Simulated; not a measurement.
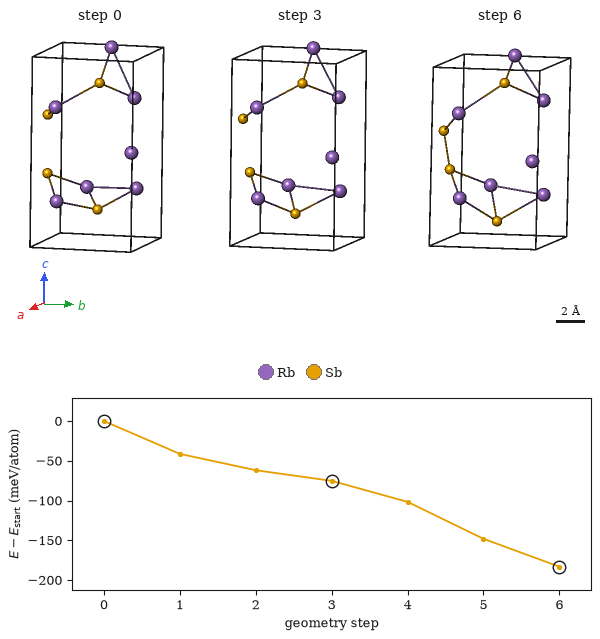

Frames of a relaxation of crystalline Rb₃Sb₂ (a generated structure, set up in P1) (coarse preliminary run), marked on the history of the run. A ball-and-stick model of the cell of the calculation, seen slightly off an axis.

Level of theory: DFT PBE, scalar-relativistic, plane waves, PAW.

The input:
```yaml
crystal:
  lattice:
    - [0.0716691723, 0.0663627975, -5.7474007435]
    - [3.9132758655, -7.045831083, 0.0311164201]
    - [-12.236624025, -7.3326566347, 0.2372502623]
  atoms:
    - { symbol: Rb, position: [0.9662260319, 0.2252796093, 0.7385992605] }
    - { symbol: Rb, position: [0.0242781125, 0.7573089978, 0.2545353562] }
    - { symbol: Rb, position: [1.0088197605, 0.4872579248, -0.0124996086] }
    - { symbol: Rb, position: [0.9494422165, 0.9771444194, 0.5174197806] }
    - { symbol: Rb, position: [1.0549896496, 0.7346699833, 0.7308841624] }
    - { symbol: Rb, position: [-0.0039961061, 0.2566728831, 0.2475234302] }
    - { symbol: Sb, position: [0.4800909497, 0.514184195, 0.8367399153] }
    - { symbol: Sb, position: [0.512813354, 1.0186866429, 0.3528232061] }
    - { symbol: Sb, position: [0.5095591441, 1.0138724924, 0.6603885133] }
    - { symbol: Sb, position: [0.4977768873, 0.514922852, 0.173585984] }
basis:
  ecutwfc: 420
kpoints:
  mp_grid: { grid: [4, 4, 2] }
hamiltonian:
  xc: pbe
scf:
  occupations: { method: gaussian, width: 0.2 }
  lower_state_search: "off"
output:
  forces: true
  stress: true
  eigenvalues: true
relax:
  adjacent_minimum: "off"
  f_tol: 0.025
  max_steps: 60
  cell: { stress_tol: 0.25 }
```

Run as
```bash
dft run input.yaml --threads 1 --pin off --max-ram 2048MiB --backend cpu --events-out ev --progress --plain --runs-dir out
```

> What happens along the run?

The run was cut off at its time limit before the relaxation converged, so the last structure is only a point on the way. Sb10 moves most relative to the cell: 0.88 Å along [0 −1 −2]. Largest moves by element: Sb 0.88 Å, Rb 0.57 Å. Cell: a 5.748 → 5.873 Å (+2.2 %), b 8.060 → 8.512 Å (+5.6 %), c 14.267 → 13.453 Å (−5.7 %), α 88.1° → 86.3°, β 91.9° → 89.4°, γ 90.5° → 90.3°. Volume +1.6 %. Some distances before and after: Sb7–Sb10 4.804 → 3.028 Å, Sb8–Sb9 4.388 → 2.902 Å, Rb1–Sb9 3.301 → 4.331 Å, Rb4–Sb8 4.068 → 3.272 Å. Among the angles between lasting bonds that change: Rb3–Sb10–Rb3 94.1° → 126.6°, Rb4–Sb8–Rb4 100.4° → 126.3°, Rb1–Sb9–Rb5 147.5° → 122.4°. The space group stays P1 (No. 1). The energy falls by 183 meV per atom in 6 geometry steps. The largest force component goes from 0.81 to 0.37 eV/Å. The pressure goes from 0.42 to 0.52 GPa. Cost: 5 min on 1 thread of Intel(R) Xeon(R) 6975P-C (Granite Rapids) (shared host), peak memory 1 GiB. From step 0 to 3: Sb9 moves most (0.45 Å), volume +1.4 %, energy −75.2 meV per atom. From step 3 to 6: Sb atoms move most (0.52 Å), volume +0.3 %, energy −108 meV per atom.
